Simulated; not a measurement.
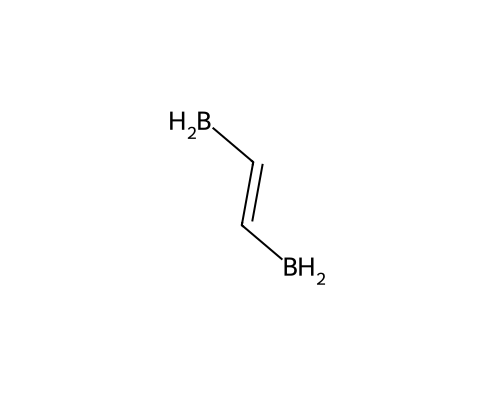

The computed structure is the end point of a PBE0-D4/def2-TZVP optimisation. Program: an electronic-structure code.

Tabulate dipole (D), HOMO–LUMO gap (eV) at these levels: B3LYP-D4/def2-TZVPP; PBE-D4/def2-TZVPP; r2SCAN-D4/def2-TZVPP; ωB97M-V/def2-TZVPP.

```csv
level,dipole (D),HOMO–LUMO gap (eV)
B3LYP-D4/def2-TZVPP,0.13,5.07
PBE-D4/def2-TZVPP,0.14,3.44
r2SCAN-D4/def2-TZVPP,0.14,3.88
ωB97M-V/def2-TZVPP,0.12,9.67
```

Cost: 4 timed runs behind this (inputs of 10 atoms) needed 2.5 to 11 s of wall time each, on 2 threads of Arm Neoverse V1. The hosts were shared, so the times are rough. The program was a development build.
